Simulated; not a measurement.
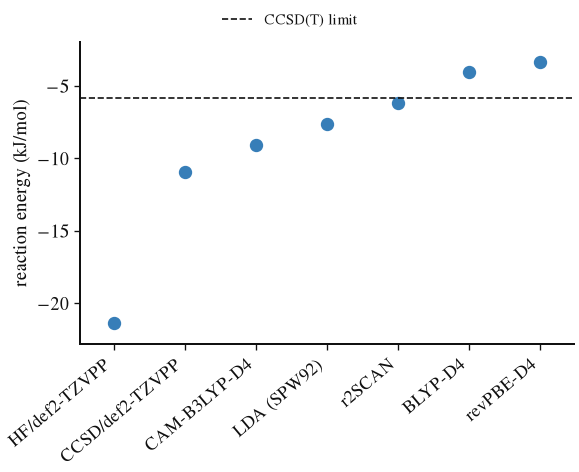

Electronic reaction energy of GeSiNH₅O ([NH2][GeH]1[O][SiH2]1) + H₂ ([H][H]) → GeSiH₄O ([O]1[SiH2][GeH2]1) + NH₃ (N) (SMILES in brackets) at several levels (functionals in def2-TZVPP unless a basis is named), isolated molecules at PBE0-D4 triple-zeta geometries, minima by their frequencies, no zero-point or thermal terms. The line is frozen-core CCSD(T) at the basis limit (MP2 extrapolated from triple and quadruple zeta, plus CCSD(T) less MP2 in a smaller set). No dispersion term is added to r2SCAN. The distance of CCSD/def2-TZVPP to the limit includes basis error.

> What do zero-point energy and temperature add?

Zero-point change 16.4 kJ/mol; at 298.15 K and 1 bar the CCSD(T) limit plus thermal terms gives an enthalpy of reaction of 6.8 and a free energy of 0.0 kJ/mol (harmonic PBE0-D4 modes, ideal gas).

> Give the values.

```tsv
level	kJ/mol	less CCSD(T) limit
HF/def2-TZVPP	−21.4	−15.6
CCSD/def2-TZVPP	−11.0	−5.1
CAM-B3LYP-D4	−9.1	−3.3
LDA (SPW92)	−7.7	−1.8
r2SCAN	−6.2	−0.3
BLYP-D4	−4.0	1.8
revPBE-D4	−3.4	2.4
CCSD(T) limit	−5.8	0.0
```

Known limits of this run: no scalar relativity up to krypton; outer-core shells are correlated without core-valence functions, which makes the correlated values less sure.
